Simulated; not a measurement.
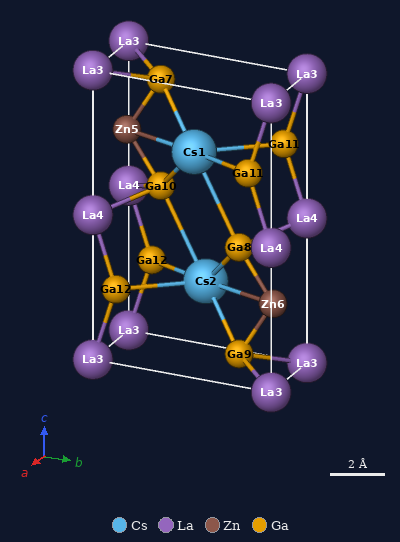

**Figure 1.** The starting structure (ball-and-stick view of the cell of the calculation, seen slightly off an axis; atoms are numbered from 1 in the order of the input).

## CsLaZnGa3: geometry relaxation (part 1 of 3)

System: CsLaZnGa3 (Cmcm, 12 atoms in the cell).
Method: DFT with PBE, PAW plane waves, no spin polarisation.

The structure is a generated one, with these elements put on the sites of a known structure type; it need not be a known phase. Figures and captions count atoms from 1; the log counts them from 0 in places.

**Log**
```
Warning: output.stress: scf.convergence.dr2_threshold = 1e-7 eV (the SCF's general default) is looser than the 1.2e-9 eV advised for a printed stress (1e-10 eV for each atom of the cell: 12). What an SCF threshold leaves in a stress goes as its square root, and in the free energy as the threshold itself, and one threshold admits the most on a small cell: of the crystals measured, under no hybrid functional and no lock of the moments, on runs that ended without the residual-converged pass, on stresses that held no estimate of that error, the worst erred by over 100 MPa in a component at 1e-7 eV an atom and by under 5 at 1e-10. Every solve of this run answers to scf.convergence.dr2_threshold, and the tensor of one is reported: a single SCF on the reported geometry and on this run's grids (its basis.xc_grid and basis.ecutrho_ratio typed), with scf.convergence.dr2_threshold at 1.2e-9 eV or tighter, prints it and tightens no other solve. Else set scf.convergence.dr2_threshold to 1.2e-9 eV or tighter. The threshold is an SCF's pass mark: one that does not reach it within its budget of iterations ends unconverged, or closes short of it on a stop that the run arms, and scf.convergence.dr2_threshold's page says what that costs each kind of run
Warning: checkpoint.read: basis.xc_grid differs: saved 1, current 2 (points along each axis for each point of the dense box; where the key is left out runs that use forces, runs that use the stress, dielectric runs by a finite field, finite-displacement phonons, runs of phonons.displacement_patterns under a GGA or a meta-GGA, phonons by method: dfpt, dielectric runs by the response, runs on support functions, runs on PAW files under a meta-GGA or a hybrid on one, runs at kind: all_electron or under a hybrid on a GGA, runs under a text's formulas of a gradient, and runs on PAW files that evaluate rPW86 or Becke's exchange or LYP's correlation can take a finer level, which can go by the root key accuracy; a number is taken as typed: the saved number, typed, holds this deck to the state's level, where the deck is accepted there); the SCF iterates at this deck's level from the saved density; a trajectory continued from that state goes on on another energy surface; basis.xc_grid: 1, typed and accepted, keeps it on the saved one
La: projections on atomic orbitals take those of the free atom [Kr 4d10] 4f0 5s2 5p6 5d1 6s2, of charge +0.00 (hamiltonian.pseudopotentials.projection_atoms); the dataset's partial waves leave at most 1.9e-5 of an orbital's norm unspanned inside its sphere
Engine: dft, aarch64-unknown-linux-gnu
Pseudopotentials: kind: paw
Pseudopotential: Cs, paw, valence charge 9, recommended cutoff 420 eV (normal), Cs.paw
Pseudopotential: La, paw, valence charge 11, recommended cutoff 420 eV (normal), La.paw
Pseudopotential: Zn, paw, valence charge 12, recommended cutoff 420 eV (normal), Zn.paw
Pseudopotential: Ga, paw, valence charge 13, recommended cutoff 420 eV (normal), Ga.paw
Functional definition: PBE
  parameter kappa = 0.804
  parameter beta = 0.06672455060314922
  exchange = pbe_x(kappa = kappa, mu = beta*pi^2/3)
  correlation = pbe_c(beta = beta)
Crystal: 12 atoms, lattice volume = 362.429 Å³
Basis set: ecut = 420 eV, 7059 PW (Γ), exchange–correlation on 60×108×150 points (8 copies of the dense FFT grid, shifted against one another)
Bands: 86, of which v1, the nominal top of the filled ones, is band 71 counted from 1 (70 counted from 0)
Symmetry: 8 space group operations
Space group: Cmcm (ITA 63), of the structure as read, at distance tolerance 2.1e-3 Å
k-points: 26 of 72
Non-local potential: Cs, projectors of the file, l = 0: 3, l = 1: 2, l = 2: 2, l = 3: 2
Non-local potential: La, projectors of the file, l = 0: 3, l = 1: 2, l = 2: 2, l = 3: 3
Non-local potential: Zn, projectors of the file, l = 0: 2, l = 1: 2, l = 2: 3, l = 3: 1
Non-local potential: Ga, projectors of the file, l = 0: 2, l = 1: 2, l = 2: 3, l = 3: 1
PAW form: soft (Blöchl's): semilocal exchange-correlation on the pseudo side does not see the compensation charge
PAW one-centre angular grid: Cs, 194 points (default); XC on 64 Gauss nodes
PAW one-centre angular grid: La, 590 points (default); XC on 64 Gauss nodes
PAW one-centre angular grid: Zn, 590 points (default); XC on 64 Gauss nodes
PAW one-centre angular grid: Ga, 590 points (default); XC on 64 Gauss nodes
Initial density: read from a saved state, or passed on in memory by an earlier SCF of this step, an earlier step, the calling program or the single point that the run made first
Initial wavefunctions: pseudopotential atomic-orbital guess
Functional: x = pbe(κ = 0.804, μ = 0.2195149727645171), c = pbe(β = 0.06672455060314922)
iter 1 solved again at ethr=1.06e-4 eV; its pass at ethr=3.10e-3 eV (dr2=1.51e-1 eV) is discarded
SCF iter   1: F=—  HF=-53175.701709 eV  |F-HF|=—  |Δ(HF+E_count)|=         —  Δρ=3.33e-3  dr2=1.51e-1  ethr=1.06e-4  ⟨swp⟩=1.3  Hψ=12104  notcnv=0
preconditioner: auto → Kerker (q_TF=auto, 2.334 Å⁻¹)  [metal: Δε(μ)=0.033 eV  Ē_g=12.323 eV  σ=0.088 eV  W_gap=0.09  n_scr=80 (ndim 8)  ℏωp=22.9 eV  f_vac=0.006  D(μ)=11.69/eV (n_scr^D=88)]
SCF iter   2: F=—  HF=-53175.682043 eV  |F-HF|=—  |Δ(HF+E_count)|=   1.97e-2  Δρ=1.89e-3  dr2=4.50e-2  ethr=1.06e-4  ⟨swp⟩=1.8  Hψ=2313  notcnv=0
SCF iter   3: F=—  HF=-53175.674453 eV  |F-HF|=—  |Δ(HF+E_count)|=   7.59e-3  Δρ=6.45e-4  dr2=1.69e-3  ethr=3.17e-5  ⟨swp⟩=2.0  Hψ=4086  notcnv=0
SCF iter   4: F=—  HF=-53175.673815 eV  |F-HF|=—  |Δ(HF+E_count)|=   6.38e-4  Δρ=2.80e-4  dr2=6.51e-4  ethr=1.19e-6  ⟨swp⟩=2.0  Hψ=3962  notcnv=0
SCF iter   5: F=—  HF=-53175.673717 eV  |F-HF|=—  |Δ(HF+E_count)|=   9.72e-5  Δρ=1.36e-4  dr2=1.66e-4  ethr=4.58e-7  ⟨swp⟩=2.0  Hψ=3495  notcnv=0
SCF iter   6: F=—  HF=-53175.673718 eV  |F-HF|=—  |Δ(HF+E_count)|=   7.26e-7  Δρ=1.26e-4  dr2=5.83e-5  ethr=1.17e-7  ⟨swp⟩=2.1  Hψ=3591  notcnv=0
SCF iter   7: F=—  HF=-53175.673653 eV  |F-HF|=—  |Δ(HF+E_count)|=   6.46e-5  Δρ=3.45e-5  dr2=8.80e-6  ethr=4.10e-8  ⟨swp⟩=2.0  Hψ=3037  notcnv=0
SCF iter   8: F=—  HF=-53175.673654 eV  |F-HF|=—  |Δ(HF+E_count)|=   1.03e-6  Δρ=1.12e-5  dr2=1.22e-6  ethr=6.20e-9  ⟨swp⟩=2.0  Hψ=3848  notcnv=0
SCF iter   9: F=—  HF=-53175.673655 eV  |F-HF|=—  |Δ(HF+E_count)|=   8.66e-8  Δρ=7.43e-6  dr2=1.94e-7  ethr=8.61e-10  ⟨swp⟩=2.0  Hψ=3953  notcnv=0
SCF iter  10: F=-53175.673654 eV  HF=-53175.673654 eV  |F-HF|=4.21e-9  |Δ(HF+E_count)|=   9.45e-8  Δρ=3.11e-6  dr2=5.83e-8  ethr=7.04e-11  ⟨swp⟩=11.5  Hψ=17109  notcnv=0
SCF 1 converged in 10 iterations: F = -53175.673654 eV  dr2 = 5.83e-8
  greatest PAW one-centre occupation: 0.995 electrons in one spin orbital (limit 2), on the Ga atom at site 9 (counted from 0), in its partial waves of l = 2
relax step   1: F+E_penalty+E_count = -53175.67365446 eV  Δ(F+E_penalty+E_count) = +0.000e0 eV  max|allowed force component| = 6.473e-1 eV/Å  Δτ_max = 0.0000 Å  (10 SCF iters, accepted)
Initial density: handed on by an earlier stage of this run
Initial wavefunctions: those handed on with the density
iter 1 solved again at ethr=5.35e-4 eV; its pass at ethr=3.10e-3 eV (dr2=7.60e-1 eV) is discarded
SCF iter   1: F=—  HF=-53176.149171 eV  |F-HF|=—  |Δ(HF+E_count)|=         —  Δρ=9.63e-3  dr2=7.65e-1  ethr=5.35e-4  ⟨swp⟩=1.0  Hψ=8563  notcnv=0
preconditioner: auto → Kerker (q_TF=auto, 2.334 Å⁻¹)  [metal: Δε(μ)=0.012 eV  Ē_g=12.270 eV  σ=0.088 eV  W_gap=0.03  n_scr=80 (ndim 8)  ℏωp=22.9 eV  f_vac=0.001  D(μ)=11.09/eV (n_scr^D=84)]
SCF iter   2: F=—  HF=-53176.031870 eV  |F-HF|=—  |Δ(HF+E_count)|=   1.17e-1  Δρ=5.07e-3  dr2=2.16e-1  ethr=5.35e-4  ⟨swp⟩=2.1  Hψ=2522  notcnv=0
SCF iter   3: F=—  HF=-53175.992124 eV  |F-HF|=—  |Δ(HF+E_count)|=   3.97e-2  Δρ=1.33e-3  dr2=1.23e-2  ethr=1.52e-4  ⟨swp⟩=3.2  Hψ=4086  notcnv=0
SCF iter   4: F=—  HF=-53175.989864 eV  |F-HF|=—  |Δ(HF+E_count)|=   2.26e-3  Δρ=8.64e-4  dr2=5.60e-3  ethr=8.65e-6  ⟨swp⟩=2.0  Hψ=3787  notcnv=0
SCF iter   5: F=—  HF=-53175.988814 eV  |F-HF|=—  |Δ(HF+E_count)|=   1.05e-3  Δρ=4.02e-4  dr2=2.26e-3  ethr=3.94e-6  ⟨swp⟩=2.0  Hψ=2641  notcnv=0
SCF iter   6: F=—  HF=-53175.988346 eV  |F-HF|=—  |Δ(HF+E_count)|=   4.68e-4  Δρ=2.04e-4  dr2=5.27e-4  ethr=1.60e-6  ⟨swp⟩=2.0  Hψ=3907  notcnv=0
SCF iter   7: F=—  HF=-53175.988257 eV  |F-HF|=—  |Δ(HF+E_count)|=   8.84e-5  Δρ=7.97e-5  dr2=4.85e-5  ethr=3.71e-7  ⟨swp⟩=2.0  Hψ=3113  notcnv=0
SCF iter   8: F=-53175.988261 eV  HF=-53175.988263 eV  |F-HF|=1.86e-6  |Δ(HF+E_count)|=   5.53e-6  Δρ=2.51e-5  dr2=4.37e-6  ethr=1.84e-8  ⟨swp⟩=14.2  Hψ=22722  notcnv=0
SCF 2 converged in 8 iterations: F = -53175.988261 eV  dr2 = 4.37e-6
[... from here on the iterations of each SCF are left out, up to the last one ...]
relax step   2: F+E_penalty+E_count = -53175.98826085 eV  Δ(F+E_penalty+E_count) = -3.146e-1 eV  max|allowed force component| = 4.064e-1 eV/Å  Δτ_max = 0.1942 Å  (8 SCF iters, dr2 threshold 2.62e-5 eV, accepted)
preconditioner: auto → Kerker (q_TF=auto, 2.334 Å⁻¹)  [metal: Δε(μ)=0.017 eV  Ē_g=12.207 eV  σ=0.088 eV  W_gap=0.05  n_scr=80 (ndim 8)  ℏωp=22.9 eV  f_vac=0.000  D(μ)=10.61/eV (n_scr^D=80)]
SCF 3 converged in 8 iterations: F = -53176.220543 eV  dr2 = 2.28e-6
relax step   3: F+E_penalty+E_count = -53176.22054293 eV  Δ(F+E_penalty+E_count) = -2.323e-1 eV  max|allowed force component| = 1.654e-1 eV/Å  Δτ_max = 0.1936 Å  (8 SCF iters, dr2 threshold 1.03e-5 eV, accepted)
preconditioner: auto → Kerker (q_TF=auto, 2.334 Å⁻¹)  [metal: Δε(μ)=0.010 eV  Ē_g=12.197 eV  σ=0.088 eV  W_gap=0.03  n_scr=80 (ndim 8)  ℏωp=22.9 eV  f_vac=0.000  D(μ)=8.94/eV (n_scr^D=62)]
SCF 4 converged in 8 iterations: F = -53176.398929 eV  dr2 = 1.95e-6
relax step   4: F+E_penalty+E_count = -53176.39892853 eV  Δ(F+E_penalty+E_count) = -1.784e-1 eV  max|allowed force component| = 2.253e-1 eV/Å  Δτ_max = 0.1953 Å  (8 SCF iters, dr2 threshold 4.53e-6 eV, accepted)
preconditioner: auto → Kerker (q_TF=auto, 2.334 Å⁻¹)  [metal: Δε(μ)=0.034 eV  Ē_g=12.186 eV  σ=0.088 eV  W_gap=0.10  n_scr=80 (ndim 8)  ℏωp=22.9 eV  f_vac=0.000  D(μ)=7.78/eV (n_scr^D=50)]
SCF 5 converged in 8 iterations: F = -53176.676440 eV  dr2 = 4.24e-6
relax step   5: F+E_penalty+E_count = -53176.67644019 eV  Δ(F+E_penalty+E_count) = -2.775e-1 eV  max|allowed force component| = 2.928e-1 eV/Å  Δτ_max = 0.1956 Å  (8 SCF iters, dr2 threshold 8.40e-6 eV, accepted)
preconditioner: auto → Kerker (q_TF=auto, 2.334 Å⁻¹)  [metal: Δε(μ)=0.056 eV  Ē_g=12.187 eV  σ=0.088 eV  W_gap=0.15  n_scr=80 (ndim 8)  ℏωp=22.9 eV  f_vac=0.000  D(μ)=7.27/eV (n_scr^D=38)]
SCF 6 converged in 7 iterations: F = -53176.960900 eV  dr2 = 1.59e-5
relax step   6: F+E_penalty+E_count = -53176.96089965 eV  Δ(F+E_penalty+E_count) = -2.845e-1 eV  max|allowed force component| = 2.529e-1 eV/Å  Δτ_max = 0.1952 Å  (7 SCF iters, dr2 threshold 8.58e-5 eV, accepted)
preconditioner: auto → Kerker (q_TF=auto, 2.334 Å⁻¹)  [metal: Δε(μ)=0.049 eV  Ē_g=12.167 eV  σ=0.088 eV  W_gap=0.14  n_scr=80 (ndim 8)  ℏωp=22.9 eV  f_vac=0.000  D(μ)=6.80/eV (n_scr^D=34)]
SCF 7 converged in 7 iterations: F = -53177.216857 eV  dr2 = 2.47e-5
relax step   7: F+E_penalty+E_count = -53177.21685716 eV  Δ(F+E_penalty+E_count) = -2.560e-1 eV  max|allowed force component| = 2.227e-1 eV/Å  Δτ_max = 0.1925 Å  (7 SCF iters, dr2 threshold 4.77e-5 eV, accepted)
preconditioner: auto → Kerker (q_TF=auto, 2.334 Å⁻¹)  [metal: Δε(μ)=0.004 eV  Ē_g=12.150 eV  σ=0.088 eV  W_gap=0.01  n_scr=80 (ndim 8)  ℏωp=22.9 eV  f_vac=0.000  D(μ)=6.96/eV (n_scr^D=34)]
SCF 8 converged in 7 iterations: F = -53177.440681 eV  dr2 = 2.33e-5
relax step   8: F+E_penalty+E_count = -53177.44068098 eV  Δ(F+E_penalty+E_count) = -2.238e-1 eV  max|allowed force component| = 2.134e-1 eV/Å  Δτ_max = 0.1943 Å  (7 SCF iters, dr2 threshold 3.70e-5 eV, accepted)
preconditioner: auto → Kerker (q_TF=auto, 2.334 Å⁻¹)  [metal: Δε(μ)=0.028 eV  Ē_g=12.159 eV  σ=0.088 eV  W_gap=0.08  n_scr=80 (ndim 8)  ℏωp=22.9 eV  f_vac=0.000  D(μ)=7.43/eV (n_scr^D=46)]
SCF 9 converged in 7 iterations: F = -53177.653570 eV  dr2 = 2.04e-5
  Residual-converged pass: ⟨swp⟩=1.0  Hψ=2341  notcnv=0  max |occ|·‖R‖ = 7.0e-9 eV (tolerance 1.0e-8 eV)  dr2=2.04e-5  dr2_onsite=3.71e-6  max |Δocc| = 6.9e-11
relax step   9: F+E_penalty+E_count = -53177.65357014 eV  Δ(F+E_penalty+E_count) = -2.129e-1 eV  max|allowed force component| = 1.794e-1 eV/Å  Δτ_max = 0.1949 Å  (7 SCF iters, dr2 threshold 3.53e-5 eV, accepted)
preconditioner: auto → Kerker (q_TF=auto, 2.334 Å⁻¹)  [metal: Δε(μ)=0.034 eV  Ē_g=12.138 eV  σ=0.088 eV  W_gap=0.10  n_scr=80 (ndim 8)  ℏωp=22.9 eV  f_vac=0.001  D(μ)=7.30/eV (n_scr^D=38)]
SCF 10 converged in 8 iterations: F = -53177.909619 eV  dr2 = 2.61e-6
relax step  10: F+E_penalty+E_count = -53177.90961920 eV  Δ(F+E_penalty+E_count) = -2.560e-1 eV  max|allowed force component| = 1.941e-1 eV/Å  Δτ_max = 0.1926 Å  (8 SCF iters, dr2 threshold 2.27e-5 eV, accepted)
preconditioner: auto → Kerker (q_TF=auto, 2.334 Å⁻¹)  [metal: Δε(μ)=0.029 eV  Ē_g=12.132 eV  σ=0.088 eV  W_gap=0.08  n_scr=80 (ndim 8)  ℏωp=22.9 eV  f_vac=0.004  D(μ)=5.93/eV (n_scr^D=30)]
SCF 11 converged in 8 iterations: F = -53178.166947 eV  dr2 = 8.48e-6
relax step  11: F+E_penalty+E_count = -53178.16694692 eV  Δ(F+E_penalty+E_count) = -2.573e-1 eV  max|allowed force component| = 2.841e-1 eV/Å  Δτ_max = 0.1949 Å  (8 SCF iters, dr2 threshold 2.66e-5 eV, accepted)
preconditioner: auto → Kerker (q_TF=auto, 2.334 Å⁻¹)  [metal: Δε(μ)=0.083 eV  Ē_g=12.229 eV  σ=0.088 eV  W_gap=0.23  n_scr=80 (ndim 8)  ℏωp=22.9 eV  f_vac=0.008  D(μ)=5.20/eV (n_scr^D=18)]
SCF 12 converged in 7 iterations: F = -53178.383092 eV  dr2 = 4.25e-5
  Residual-converged pass: ⟨swp⟩=1.0  Hψ=2341  notcnv=0  max |occ|·‖R‖ = 7.0e-9 eV (tolerance 1.0e-8 eV)  dr2=4.25e-5  dr2_onsite=1.51e-6  max |Δocc| = 8.7e-11
relax step  12: F+E_penalty+E_count = -53178.38309223 eV  Δ(F+E_penalty+E_count) = -2.161e-1 eV  max|allowed force component| = 2.111e-1 eV/Å  Δτ_max = 0.2000 Å  (7 SCF iters, dr2 threshold 8.07e-5 eV, accepted)
preconditioner: auto → LDOS  [metal: Δε(μ)=0.080 eV  Ē_g=12.293 eV  σ=0.088 eV  W_gap=0.22  n_scr=80 (ndim 8)  ℏωp=22.9 eV  f_vac=0.013  D(μ)=4.76/eV (n_scr^D=14)  β→1.0]
SCF 13 converged in 6 iterations: F = -53178.526838 eV  dr2 = 1.18e-5
relax step  13: F+E_penalty+E_count = -53178.52683797 eV  Δ(F+E_penalty+E_count) = -1.437e-1 eV  max|allowed force component| = 9.760e-2 eV/Å  Δτ_max = 0.2000 Å  (6 SCF iters, dr2 threshold 2.46e-5 eV, accepted)
preconditioner: auto → LDOS  [metal: Δε(μ)=0.020 eV  Ē_g=12.328 eV  σ=0.088 eV  W_gap=0.06  n_scr=80 (ndim 8)  ℏωp=22.9 eV  f_vac=0.031  D(μ)=4.95/eV (n_scr^D=18)  β→1.0]
SCF 14 converged in 7 iterations: F = -53178.555522 eV  dr2 = 1.60e-6
relax step  14: F+E_penalty+E_count = -53178.55552212 eV  Δ(F+E_penalty+E_count) = -2.868e-2 eV  max|allowed force component| = 1.626e-1 eV/Å  Δτ_max = 0.1961 Å  (7 SCF iters, dr2 threshold 2.04e-6 eV, accepted)
preconditioner: auto → LDOS  [metal: Δε(μ)=0.051 eV  Ē_g=12.336 eV  σ=0.088 eV  W_gap=0.14  n_scr=80 (ndim 8)  ℏωp=22.9 eV  f_vac=0.033  D(μ)=5.29/eV (n_scr^D=18)  β→1.0]
SCF 15 converged in 6 iterations: F = -53178.566761 eV  dr2 = 1.34e-6
relax step  15: F+E_penalty+E_count = -53178.56676055 eV  Δ(F+E_penalty+E_count) = -1.124e-2 eV  max|allowed force component| = 1.417e-1 eV/Å  Δτ_max = 0.0570 Å  (6 SCF iters, dr2 threshold 5.65e-6 eV, accepted)
preconditioner: auto → LDOS  [metal: Δε(μ)=0.055 eV  Ē_g=12.334 eV  σ=0.088 eV  W_gap=0.15  n_scr=80 (ndim 8)  ℏωp=22.9 eV  f_vac=0.035  D(μ)=5.04/eV (n_scr^D=18)  β→1.0]
SCF 16 converged in 5 iterations: F = -53178.573978 eV  dr2 = 2.40e-6
relax step  16: F+E_penalty+E_count = -53178.57397847 eV  Δ(F+E_penalty+E_count) = -7.218e-3 eV  max|allowed force component| = 2.632e-2 eV/Å  Δτ_max = 0.0268 Å  (5 SCF iters, dr2 threshold 1.53e-5 eV, accepted)
iter 1 solved again at ethr=1.69e-9 eV; its pass at ethr=3.10e-3 eV (dr2=2.40e-6 eV) is discarded
SCF iter   1: F=—  HF=-53178.573987 eV  |F-HF|=—  |Δ(HF+E_count)|=         —  Δρ=2.38e-5  dr2=2.40e-6  ethr=1.69e-9  ⟨swp⟩=1.0  Hψ=5356  notcnv=0
preconditioner: auto → LDOS  [metal: Δε(μ)=0.059 eV  Ē_g=12.351 eV  σ=0.088 eV  W_gap=0.16  n_scr=80 (ndim 8)  ℏωp=22.9 eV  f_vac=0.036  D(μ)=5.05/eV (n_scr^D=18)  β→1.0]
SCF iter   2: F=—  HF=-53178.573980 eV  |F-HF|=—  |Δ(HF+E_count)|=   6.77e-6  Δρ=2.45e-5  dr2=1.36e-6  ethr=1.69e-9  ⟨swp⟩=2.0  Hψ=3832  notcnv=0
SCF iter   3: F=—  HF=-53178.573980 eV  |F-HF|=—  |Δ(HF+E_count)|=   1.90e-7  Δρ=1.82e-5  dr2=8.56e-7  ethr=9.56e-10  ⟨swp⟩=2.0  Hψ=3827  notcnv=0
SCF iter   4: F=—  HF=-53178.573979 eV  |F-HF|=—  |Δ(HF+E_count)|=   2.75e-7  Δρ=6.31e-6  dr2=1.18e-7  ethr=6.02e-10  ⟨swp⟩=2.0  Hψ=2825  notcnv=0
SCF iter   5: F=-53178.573979 eV  HF=-53178.573979 eV  |F-HF|=7.41e-9  |Δ(HF+E_count)|=   4.60e-8  Δρ=1.47e-6  dr2=7.42e-9  ethr=7.04e-11  ⟨swp⟩=8.4  Hψ=14527  notcnv=0
SCF 17 converged in 5 iterations: F = -53178.573979 eV  dr2 = 7.42e-9
relax step  17: F+E_penalty+E_count = -53178.57397943 eV  Δ(F+E_penalty+E_count) = -9.580e-7 eV  max|allowed force component| = 2.631e-2 eV/Å  Δτ_max = 0.0000 Å  (5 SCF iters, accepted)
```

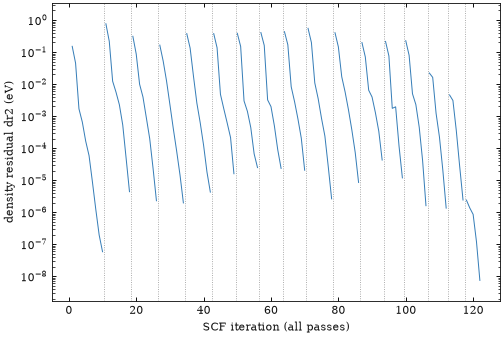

**Figure 2.** Convergence of the self-consistent field: density residual dr2 against the SCF iteration. The dotted lines part the SCF passes of the relaxation: geometry steps, rejected trials and re-solves on a re-selected basis. The 17 passes take 5 to 10 iterations each, 122 in all.

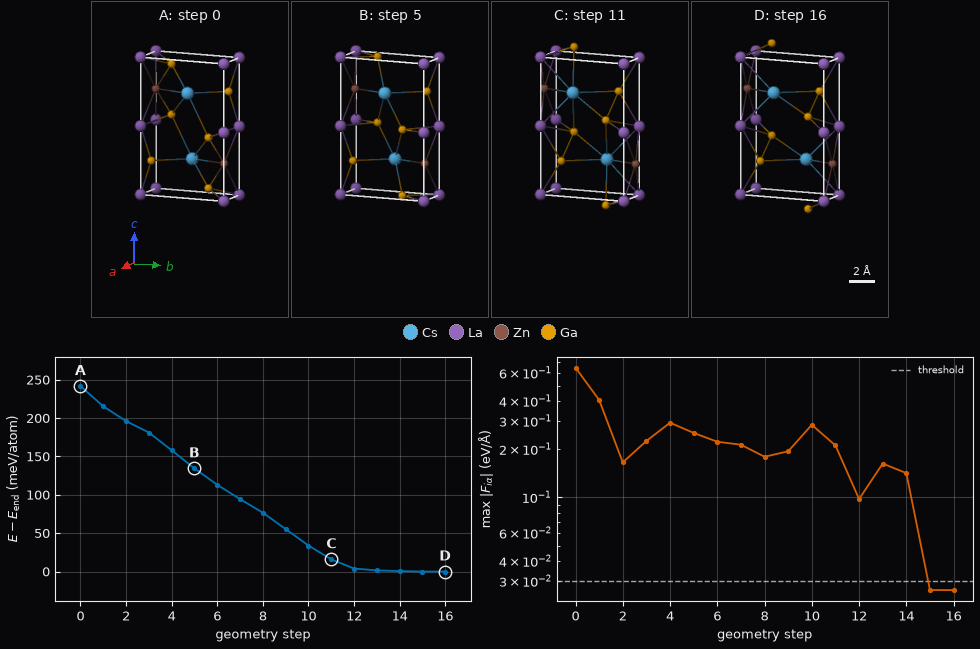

**Figure 3.** Frames of the relaxation (ball-and-stick view of the cell of the calculation, seen slightly off an axis) above the curves, on which the letters mark them (the first geometry is step 0 here and step 1 in the log).

Timing: the run behind this (12 atoms in its input) needed 8.5 min (wall time) on 2 threads of Arm Neoverse V2. Command: `dft run input.yaml --threads 2 --pin off --max-ram 3584MiB --backend cpu --events-out ev --progress --plain --runs-dir out`. The host was shared with other jobs. The program was a development build.
